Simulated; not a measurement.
# Nb2COF MXene monolayer in a perpendicular field

Aim: how the Nb2COF MXene monolayer screens a field along its normal, and what the field does to its bands. A positive field points along +c.

Calculated with an electronic-structure code; plane-wave DFT, PBE-D4, built-in PAW.

## Step 1: Set-up

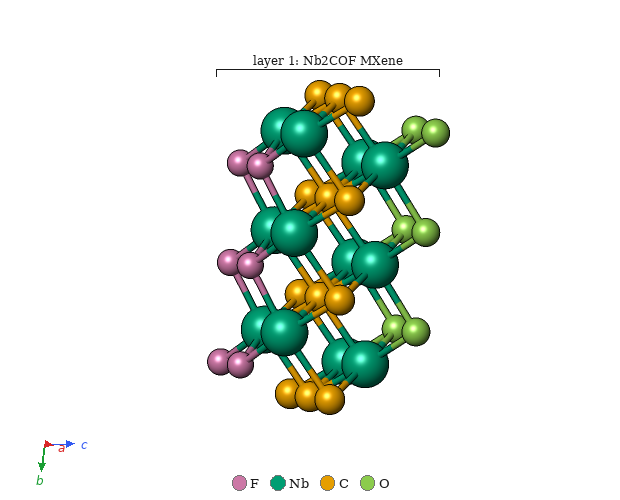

Start, viewed from the side, with the c axis across the page; fluorine pink, niobium teal, carbon orange, oxygen green. 2×3×1 cells are drawn. Some periodic images of atoms are drawn too.

The cell holds 5 atoms: 1 F, 2 Nb, 1 C and 1 O. Its edges and angles: a = 3.151 Å, b = 3.151 Å, c = 40.043 Å, α = 90.0°, β = 90.0°, γ = 120.0°. Vacuum lies along c.

## Step 2: Relaxation

The starting cell is a guess, so the in-plane lattice and the atoms are relaxed first, with the slab cut off from its images along the normal.

input.yaml reads:

```yaml
crystal:
  lattice:
    - [3.150576, 0.0, 0.0]
    - [-1.575288, 2.7284788526, 0.0]
    - [0.0, 0.0, 40.0426923709]
  atoms:
    - { symbol: F, position: [0.3333333333, 0.6666666667, 0.4432768865] }
    - { symbol: Nb, position: [0.6666666667, 0.3333333333, 0.4666694114], spin: 1.0 }
    - { symbol: C, position: [0.0, 0.0, 0.4977146103] }
    - { symbol: Nb, position: [0.3333333333, 0.6666666667, 0.5287598093], spin: 1.0 }
    - { symbol: O, position: [0.6666666667, 0.3333333333, 0.5567231135] }
  periodic: [true, true, false]
magnetization:
  spin_polarized: true
kpoints:
  mp_grid: { grid: [12, 12, 1] }
hamiltonian:
  xc: pbe
  dispersion: d4
scf:
  occupations: { method: fermi_dirac, width: 0.05 }
  convergence: { dr2_threshold: 1.0e-09 }
relax:
  f_tol: 0.004
  max_steps: 90
  cell: {}
output:
  write_potential: true
  write_density: true
  volumetric_format: npy
```

Command:

```console
dft run input.yaml --threads 4 --pin off --max-ram 6144MiB --backend cpu --events-out ev --progress --plain --runs-dir out
```

Numbers of over 12 decimals in the logs are rounded to 6 here.

The log of the run:

```text
Warning: relax.cell: scf.convergence.dr2_threshold = 1e-9 eV is looser than the 2.36417907841e-10 eV advised for a relaxation that steers and ends on the stress (1e-10 eV for each atom of the cell: 5, times the square of relax.cell.stress_2d_tol = 0.05 N/m over 14.5 Å (the atoms' height at the walk's start and 5 Å past either face), 3.438e-2 GPa, over a crystal's default 0.05). What an SCF threshold leaves in a stress goes as its square root, and in the free energy as the threshold itself, and one threshold admits the most on a small cell: [figures from the program's tests cut] Set scf.convergence.dr2_threshold to 2.36417907841e-10 eV or tighter. [rest of the remark cut]
Engine: dft, x86_64-unknown-linux-gnu
Pseudopotentials: kind: paw
Pseudopotential: F, paw, valence charge 7, recommended cutoff 420 eV (normal), F.paw
Pseudopotential: Nb, paw, valence charge 13, recommended cutoff 420 eV (normal), Nb.paw
Pseudopotential: C, paw, valence charge 4, recommended cutoff 420 eV (normal), C.paw
Pseudopotential: O, paw, valence charge 6, recommended cutoff 420 eV (normal), O.paw
Functional definition: PBE
  parameter kappa = 0.804
  parameter beta = 0.066725
  exchange = pbe_x(kappa = kappa, mu = beta*pi^2/3)
  correlation = pbe_c(beta = beta)
Crystal: 5 atoms, lattice volume = 344.218 Å³
Basis set: ecut = 420 eV, 6649 PW (Γ), exchange–correlation on 48×48×540 points (8 copies of the dense FFT grid, shifted against one another)
Bands: 28, of which v1, the nominal top of the filled ones, is band 22 counted from 1 (21 counted from 0)
Symmetry: 6 space group operations
Space group: P3m1 (ITA 156), of the structure as read, at distance tolerance 7.0e-5 Å
Magnetic group: BNS 156.49 (UNI 1279), of the structure as read, at distance tolerance 7.0e-5 Å
k-points: 19 of 144 (time reversal used)
Non-local potential: F, projectors of the file, l = 0: 2, l = 1: 2, l = 2: 1
Non-local potential: Nb, projectors of the file, l = 0: 3, l = 1: 2, l = 2: 2, l = 3: 1
Non-local potential: C, projectors of the file, l = 0: 2, l = 1: 2, l = 2: 1
Non-local potential: O, projectors of the file, l = 0: 2, l = 1: 2, l = 2: 1
PAW form: soft (Blöchl's): semilocal exchange-correlation on the pseudo side does not see the compensation charge
PAW one-centre angular grid: F, 110 points (default); XC on 64 Gauss nodes
PAW one-centre angular grid: Nb, 590 points (default); XC on 64 Gauss nodes
PAW one-centre angular grid: C, 110 points (default); XC on 64 Gauss nodes
PAW one-centre angular grid: O, 110 points (default); XC on 64 Gauss nodes
Initial density: superposition of atomic densities (neutral atoms: chi_scale 0, normalization atom)
Starting moments: Σ|m| = 2 μB on 2 of 5 sites
Initial wavefunctions: pseudopotential atomic-orbital guess
Functional: x = pbe(κ = 0.804, μ = 0.219515), c = pbe(β = 0.066725)
SCF iter   1: F=—  HF=-10739.999942 eV  |F-HF|=—  |Δ(HF+E_count)|=         —  Δρ=4.07e-2 (↑4.07e-2 ↓3.69e-2)  dr2=3.80e1  dr2_m=1.77e-1  M=0.558 μB ∫|m|=0.690 μB  β_m=0.30  ethr=3.10e-3  ⟨swp⟩=14.7  Hψ=8419  notcnv=0
Mixer restart at iter 1: flushing history
preconditioner: auto → LDOS  [metal: Δε(μ)=0.036 eV  Ē_g=10.644 eV  σ=0.050 eV  W_gap=0.17  n_scr=24 (ndim 8)  ℏωp=10.0 eV  f_vac=0.801  D(μ)=1.41/eV (n_scr^D=10)]
spin=Collinear: LDOS preconditioning applied to the charge; magnetization (m = ρ↑ − ρ↓) channel mixes plain (no charge-response kernel on spin).
SCF iter   2: F=—  HF=-10734.998786 eV  |F-HF|=—  |Δ(HF+E_count)|=    5.00e0  Δρ=2.07e-2 (↑2.07e-2 ↓1.75e-2)  dr2=9.49e0  dr2_m=9.20e-2  M=0.499 μB ∫|m|=0.624 μB  β_m=0.44  ethr=3.10e-3  ⟨swp⟩=4.9  Hψ=3607  notcnv=0  defer=27
SCF iter   3: F=—  HF=-10733.877786 eV  |F-HF|=—  |Δ(HF+E_count)|=    1.12e0  Δρ=6.03e-3 (↑6.00e-3 ↓6.03e-3)  dr2=3.07e-1  dr2_m=2.03e-2  M=0.388 μB ∫|m|=0.472 μB  β_m=0.58  ethr=3.10e-3  ⟨swp⟩=5.7  Hψ=3510  notcnv=0  defer=32
SCF iter   4: F=—  HF=-10733.948728 eV  |F-HF|=—  |Δ(HF+E_count)|=   7.09e-2  Δρ=2.79e-3 (↑2.79e-3 ↓1.96e-3)  dr2=1.20e-1  dr2_m=7.33e-3  M=0.267 μB ∫|m|=0.320 μB  β_m=0.66  ethr=7.14e-4  ⟨swp⟩=5.5  Hψ=2565  notcnv=0  defer=23
SCF iter   5: F=—  HF=-10733.980744 eV  |F-HF|=—  |Δ(HF+E_count)|=         —  Δρ=1.78e-3 (↑1.78e-3 ↓1.31e-3)  dr2=9.92e-3  dr2_m=6.90e-3  M=0.094 μB ∫|m|=0.126 μB  β_m=0.66  ethr=2.80e-4  ⟨swp⟩=4.9  Hψ=2068  notcnv=0  defer=22
SCF iter   6: F=—  HF=-10733.981791 eV  |F-HF|=—  |Δ(HF+E_count)|=   1.05e-3  Δρ=7.23e-4 (↑7.23e-4 ↓7.16e-4)  dr2=1.85e-4  dr2_m=1.56e-3  M=0.060 μB ∫|m|=0.080 μB  β_m=0.83  ethr=2.31e-5  ⟨swp⟩=4.1  Hψ=2535  notcnv=0  defer=24
SCF iter   7: F=—  HF=-10733.982502 eV  |F-HF|=—  |Δ(HF+E_count)|=   7.11e-4  Δρ=2.35e-4 (↑2.09e-4 ↓2.35e-4)  dr2=1.04e-4  dr2_m=1.30e-4  M=0.022 μB ∫|m|=0.032 μB  β_m=0.84  ethr=4.30e-7  ⟨swp⟩=4.8  Hψ=3246  notcnv=0  defer=18
SCF iter   8: F=—  HF=-10733.982601 eV  |F-HF|=—  |Δ(HF+E_count)|=   9.92e-5  Δρ=9.07e-5 (↑9.01e-5 ↓9.07e-5)  dr2=3.96e-5  dr2_m=2.23e-5  M=0.009 μB ∫|m|=0.015 μB  β_m=0.92  ethr=2.41e-7  ⟨swp⟩=3.8  Hψ=2629  notcnv=0  defer=18
SCF iter   9: F=—  HF=-10733.982638 eV  |F-HF|=—  |Δ(HF+E_count)|=   3.70e-5  Δρ=4.32e-5 (↑4.32e-5 ↓3.66e-5)  dr2=1.78e-5  dr2_m=2.15e-6  M=0.002 μB ∫|m|=0.004 μB  β_m=0.86  ethr=9.21e-8  ⟨swp⟩=3.7  Hψ=2490  notcnv=0  defer=20
SCF iter  10: F=—  HF=-10733.982638 eV  |F-HF|=—  |Δ(HF+E_count)|=   5.94e-7  Δρ=1.65e-5 (↑1.43e-5 ↓1.65e-5)  dr2=1.49e-6  dr2_m=5.58e-7  M=0.000 μB ∫|m|=0.001 μB  β_m=0.93  ethr=4.15e-8  ⟨swp⟩=3.4  Hψ=2444  notcnv=0  defer=18
SCF iter  11: F=—  HF=-10733.982639 eV  |F-HF|=—  |Δ(HF+E_count)|=   7.78e-7  Δρ=5.16e-6 (↑5.16e-6 ↓3.76e-6)  dr2=2.10e-7  dr2_m=2.99e-8  M=0.000 μB ∫|m|=0.000 μB  β_m=0.95  ethr=3.45e-9  ⟨swp⟩=3.8  Hψ=2544  notcnv=0  defer=18
SCF iter  12: F=—  HF=-10733.982639 eV  |F-HF|=—  |Δ(HF+E_count)|=   2.17e-7  Δρ=1.62e-6 (↑1.11e-6 ↓1.62e-6)  dr2=2.96e-8  dr2_m=1.74e-9  M=0.000 μB ∫|m|=0.000 μB  β_m=0.89  ethr=4.88e-10  ⟨swp⟩=3.8  Hψ=2494  notcnv=0  defer=18
SCF iter  13: F=—  HF=-10733.982639 eV  |F-HF|=—  |Δ(HF+E_count)|=   5.62e-9  Δρ=3.73e-7 (↑2.97e-7 ↓3.73e-7)  dr2=2.20e-9  dr2_m=1.69e-10  M=0.000 μB ∫|m|=0.000 μB  β_m=0.87  ethr=6.89e-11  ⟨swp⟩=3.9  Hψ=2420  notcnv=0  defer=18
SCF iter  14: F=-10733.982639 eV  HF=-10733.982639 eV  |F-HF|=2.38e-10  |Δ(HF+E_count)|=   2.58e-9  Δρ=1.37e-7 (↑1.37e-7 ↓1.11e-7)  dr2=1.95e-10  dr2_m=1.79e-11  M=0.000 μB ∫|m|=0.000 μB  ethr=2.33e-12  ⟨swp⟩=9.6  Hψ=9141  notcnv=0
[...]
relax step   4: F+E_penalty+E_count = -10735.43387771 eV  Δ(F+E_penalty+E_count) = -5.044e-3 eV  max|allowed force component| = 4.285e-2 eV/Å  Δτ_max = 0.0306 Å  P = +0.075 N/m  Ω = 338.663 Å³  energy of the carried Pulay correction = +2.866e-3 eV  fix = [c, alpha, beta]  reactions: c +0.000 N/m  (9 SCF iters, accepted)
[...]
relax step   5: F+E_penalty+E_count = -10735.43383928 eV  Δ(F+E_penalty+E_count) = +3.843e-5 eV  max|allowed force component| = 1.583e-2 eV/Å  Δτ_max = 0.0021 Å  P = +0.045 N/m  Ω = 338.865 Å³  energy of the carried Pulay correction = +2.761e-3 eV  fix = [c, alpha, beta]  reactions: c +0.000 N/m  (6 SCF iters, accepted)
[...]
relax step   6: F+E_penalty+E_count = -10735.43379830 eV  Δ(F+E_penalty+E_count) = +4.098e-5 eV  max|allowed force component| = 7.050e-3 eV/Å  Δτ_max = 0.0004 Å  P = +0.002 N/m  Ω = 338.965 Å³  energy of the carried Pulay correction = +2.709e-3 eV  fix = [c, alpha, beta]  reactions: c +0.000 N/m  (6 SCF iters, accepted)
[...]
relax step   7: F+E_penalty+E_count = -10735.43379877 eV  Δ(F+E_penalty+E_count) = -4.688e-7 eV  max|allowed force component| = 1.213e-3 eV/Å  Δτ_max = 0.0004 Å  P = +0.005 N/m  Ω = 338.967 Å³  energy of the carried Pulay correction = +2.708e-3 eV  fix = [c, alpha, beta]  reactions: c +0.000 N/m  (6 SCF iters, accepted)
Initial wavefunctions: pseudopotential atomic-orbital guess (no wavefunctions were taken with the density)
iter 1 solved again at ethr=7.70e-8 eV; its pass at ethr=3.10e-3 eV (dr2=3.31e-5 eV) is discarded
SCF iter   1: F=—  HF=-10735.431427 eV  |F-HF|=—  |Δ(HF+E_count)|=         —  Δρ=2.60e-5 (↑2.60e-5 ↓2.60e-5)  dr2=1.43e-6  dr2_m=4.92e-13  M=-0.000 μB ∫|m|=0.000 μB  β_m=0.65  ethr=7.70e-8  ⟨swp⟩=7.9  Hψ=14942  notcnv=0
spin=Collinear: LDOS preconditioning applied to the charge; magnetization (m = ρ↑ − ρ↓) channel mixes plain (no charge-response kernel on spin).
SCF iter   2: F=—  HF=-10735.431293 eV  |F-HF|=—  |Δ(HF+E_count)|=   1.35e-4  Δρ=8.32e-6 (↑8.32e-6 ↓8.32e-6)  dr2=2.54e-7  dr2_m=9.55e-14  M=-0.000 μB ∫|m|=0.000 μB  β_m=0.52  ethr=3.32e-9  ⟨swp⟩=3.1  Hψ=2135  notcnv=0
SCF iter   3: F=—  HF=-10735.431293 eV  |F-HF|=—  |Δ(HF+E_count)|=   3.80e-7  Δρ=3.77e-6 (↑3.77e-6 ↓3.77e-6)  dr2=3.08e-8  dr2_m=5.22e-14  M=-0.000 μB ∫|m|=0.000 μB  β_m=0.66  ethr=5.90e-10  ⟨swp⟩=3.2  Hψ=2221  notcnv=0
SCF iter   4: F=—  HF=-10735.431293 eV  |F-HF|=—  |Δ(HF+E_count)|=   8.52e-8  Δρ=4.18e-7 (↑4.17e-7 ↓4.18e-7)  dr2=1.14e-9  dr2_m=1.57e-14  M=-0.000 μB ∫|m|=0.000 μB  β_m=0.67  ethr=7.17e-11  ⟨swp⟩=3.4  Hψ=2170  notcnv=0
SCF iter   5: F=-10735.431293 eV  HF=-10735.431293 eV  |F-HF|=7.28e-9  |Δ(HF+E_count)|=   3.14e-8  Δρ=1.23e-7 (↑1.23e-7 ↓1.23e-7)  dr2=2.63e-10  dr2_m=4.17e-15  M=-0.000 μB ∫|m|=0.000 μB  ethr=2.33e-12  ⟨swp⟩=12.9  Hψ=9856  notcnv=0
the starting moments were not kept: the SCF closed with an absolute magnetisation of 5.9e-8 μB, where they sum to 2 μB in size (2 sites). That is at most 0.1 of that sum. Measured as dr2_m measures the in/out step, that magnetisation stands 4.3e-16 eV from none, at or under the dr2_threshold of 1.0e-9 eV: it is no larger than a step whose dr2_m would equal this threshold.
SCF 8 converged in 5 iterations: F = -10735.431293 eV  dr2 = 2.63e-10
relax step   8: F+E_penalty+E_count = -10735.43129305 eV  Δ(F+E_penalty+E_count) = +2.506e-3 eV  max|allowed force component| = 1.444e-3 eV/Å  Δτ_max = 0.0000 Å  P = -0.042 N/m  Ω = 338.967 Å³  fix = [c, alpha, beta]  reactions: c -0.000 N/m  stress off target by 4.19e-2 N/m on what of the cell is left free  SCF on the basis re-selected at this cell (its energy is not comparable with the rows above)  (5 SCF iters)
basis re-selected at this cell: Δ(F+E_penalty+E_count) = +2.506e-3 eV, ΔP = -0.047 N/m vs the last step (what re-selecting the basis moved, of the pressure what is left beyond the Pulay correction that the steps carried, after the strain that the cell walked since its last selection, with what the two solves' SCF thresholds leave and, on support functions, any second-order correction that the steps lacked; it is no m [...]
WARN: The output density's exchange-correlation potential varies sharply where the density is thin. Do not read a vacuum level from v_tot or v_xc, or from such a field of the output density. On a cell that repeats whose density bears no net charge and no dipole along the vacuum's axis use v_es (v_loc + v_h of the components); under efield.dipole_correction with no amplitude use v_es + v_field, which holds any externa [...]
SCF converged after 5 iterations
Magnetization: -0.0000 μB (21.5000 up, 21.5000 down)
Absolute magnetization: 0.0000 μB (∫|ρ↑−ρ↓|, with the PAW one-centre terms)
Spin contamination: 0.0000 ħ² per cell (⟨S²⟩ above its minimum at these occupations)
Per-site moments (μB) at R_I (Å): [(-1.2189532085997985e-9, 0.947100), (-8.634293755838355e-9, 0.881450), (-8.89918479546956e-9, 0.881450), (7.895413858600944e-9, 0.865594), (-5.915633050711981e-9, 0.865594)]
Free energy (F): -10735.431293 eV
Harris-Foulkes:  -10735.431293 eV  (|F-HF|=7.28e-9)
Internal energy: -10735.418439 eV  (E = F + TS)
E sigma→0 (E₀):  -10735.424866 eV
Entropy (-TS):   -0.012854 eV (-2.571 meV/atom)
Fermi energy:    -5.342383 eV
--- Per-component energies (eV) ---
  E_band       = -1051.206887
  E_kinetic    = 1262.110229
  E_local      = -161512.354682  (includes V_loc(G=0)·N_el)
  E_nonlocal   = 384.084924
  E_hartree    = 79910.072383
  E_xc         = -554.720824
  E_vxc        = -684.567131  (∫ρ·V_xc dr)
  E_paw        = -6602.515613  (= ΣΔE_a)
  E_vpaw       = -320.630741  (= ΣTr[D̂ρ^β])
  E_aug_tail   = 0.004494  (compensation charges beyond the density's cutoff)
  E_ewald      = 76378.863002
  E_disp       = -0.962352  (pairwise vdW)
  E_smearing   = -0.012854  (= −TS)
  E_closure    = -0.000000  (closes the sum)
  Σ components = -10735.431293   (vs F -10735.431293, Δ=0.00e0)
--- Forces (eV/Å), atoms counted from 1 ---
  atom   1  F      0.00000000     0.00000000    -0.00028391
  atom   2  Nb     0.00000000    -0.00000000    -0.00106706
  atom   3  C      0.00000000     0.00000000     0.00144613
  atom   4  Nb     0.00000000    -0.00000000     0.00002184
  atom   5  O      0.00000000    -0.00000000    -0.00010882
  max |Σ_I F_I| component: 8.19e-6 eV/Å
--- 2D stress c σ (N/m, compression-positive) ---
       -0.041885       0.000000       0.000000
       -0.000000      -0.041885      -0.000000
        0.000000      -0.000000      -0.000000
  P = ½ c Tr σ = -0.0419 N/m
--- Band table (eV; the first three rows and the last of 38) ---
  k-point 0 ↑: bands = [... 18 lower, -8.4726, -8.4726, -6.1795, -6.1795, -5.4189, -3.8764, -3.8764, -3.2451, ... 2 higher]
  k-point 1 ↑: bands = [... 18 lower, -8.5799, -8.5569, -6.3242, -6.0408, -5.3829, -3.9359, -3.7519, -3.1746, ... 2 higher]
  k-point 2 ↑: bands = [... 18 lower, -8.7947, -8.5718, -6.6466, -5.6426, -5.3189, -3.9024, -3.5179, -3.0523, ... 2 higher]
  k-point 18 ↓: bands = [... 18 lower, -9.2905, -9.2808, -5.5633, -5.1705, -4.4636, -3.5465, -3.0120, -2.5030, ... 2 higher]
  the weakly bound empty levels are not read free of the cell's end (no_gap_told)
--- Relaxed structure (7 steps of the walk, 7 accepted, 1 SCFs on fresh bases) ---
  F+E_penalty+E_count = -10735.43129305 eV   max|allowed force component| = 1.444e-3 eV/Å   (the final SCF, on the basis selected at the relaxed cell)
  cell:  # Å, volume = 338.9666 Å³
    - [3.126450, 0, 0]
    - [-1.563225, 2.707585, 0]
    - [0, 0, 40.0426923709]
  atoms:
    - { symbol: F, position: [0.333333, 0.666667, 0.435329] }
    - { symbol: Nb, position: [0.666667, 0.333333, 0.470765] }
    - { symbol: C, position: [0, 0, 0.499325] }
    - { symbol: Nb, position: [0.333333, 0.666667, 0.530500] }
    - { symbol: O, position: [0.666667, 0.333333, 0.557224] }
```

Wall time 56 s (4 threads of Intel Xeon Platinum 8488C (Sapphire Rapids), shared host); peak memory 0.91 GiB; 3.6 min of CPU time.

The steps of the relaxation:

```tsv
step	energy less that of the first step (eV)	largest force component (eV/Å)	volume (Å³)
1	0.0000	7.1235	344.22
2	-1.2844	1.4457	345.62
3	-1.4462	0.1834	335.97
4	-1.4512	0.0428	338.66
5	-1.4512	0.0158	338.86
6	-1.4512	0.0070	338.96
7	-1.4512	0.0012	338.97
8*	-1.4487	0.0014	338.97
```

Relaxation steps marked * repeat the geometry before them on a plane-wave basis chosen anew for their cell, so energy and pressure can jump there.

The run keeps the 6 symmetry operations that it works with, so distortions that break them were not tested.

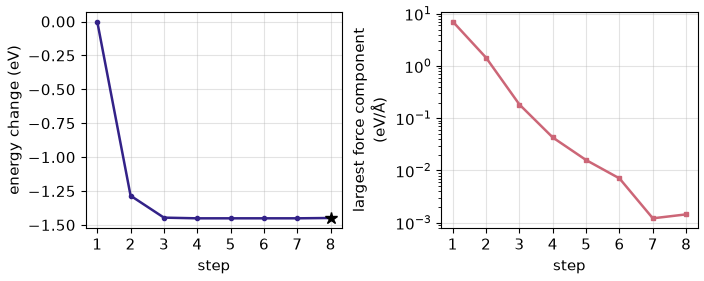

Energy and largest force along the relaxation. Stars mark steps on a basis chosen anew.

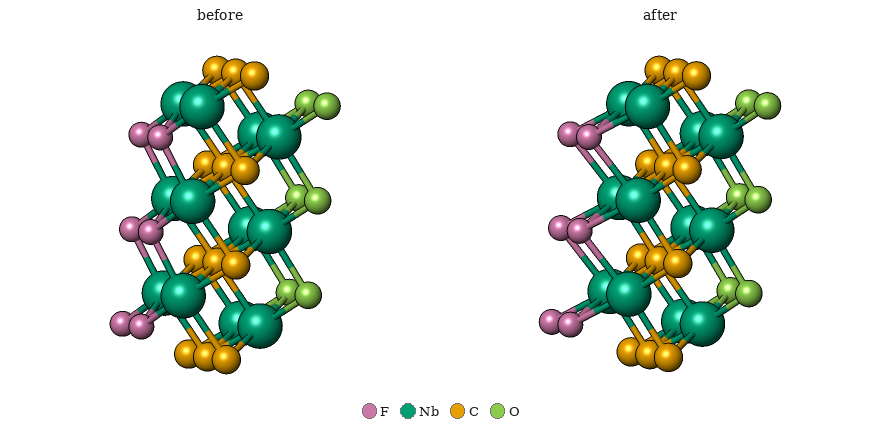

Before and after, at one scale.

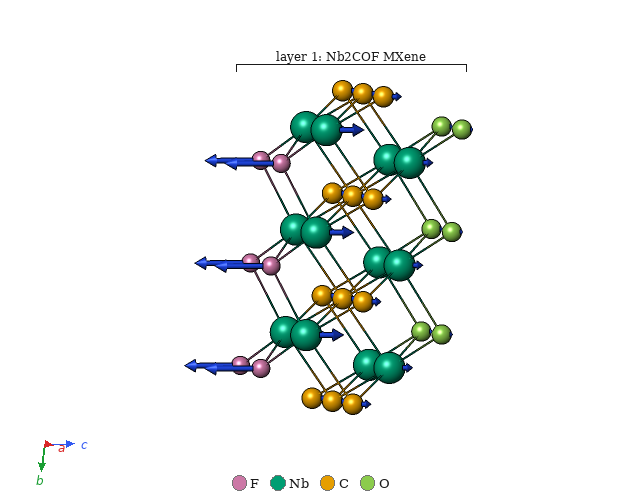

Displacements in the relaxation, exaggerated, measured against the changing cell; the longest in the cell stands for 0.32 Å. 2×3×1 cells are drawn. Some periodic images of atoms are drawn too.

```tsv
cell as run	before	after	change
a (Å)	3.151	3.126	-0.8 %
b (Å)	3.151	3.126	-0.8 %
```

The atoms that moved most (Å, along periodic axes as changes of fractional coordinates times the final cell, across vacuum about the mean position):

```tsv
atom	dx	dy	dz	length
F1	0.000	0.000	-0.318	0.318
Nb2	0.000	0.000	0.164	0.164
Nb4	0.000	0.000	0.070	0.070
C3	0.000	0.000	0.065	0.065
O5	0.000	0.000	0.020	0.020
```

Final coordinates:

```xyz
5
Lattice="3.1265 0.0000 0.0000 -1.5632 2.7076 0.0000 0.0000 0.0000 40.0427" Properties=species:S:1:pos:R:3
F     0.0000    1.8051   17.4318
Nb    1.5632    0.9025   18.8507
C     0.0000    0.0000   19.9943
Nb    0.0000    1.8051   21.2427
O     1.5632    0.9025   22.3127
```

Numbers from this step:

- energy at zero smearing: -10735.4249 eV

The lattice constant a goes from 3.151 to 3.126 Å.

(Continued in part 2 of 3.)

[Logs are printed without paths, hosts, clocks, repeated set-up lines and the standing remarks that a program may print on its own settings, such as how far it seeks lower states.]

[Hosts, paths, dates, database ids (printed as entryN), source tags and the programs' standing remarks are cut or masked in the printed files.]

[Maps of the electrostatic potential energy from the program leave out the sawtooth potential of an applied field or a dipole correction, so their vacuum need not be flat; planar profiles and work functions include it.]
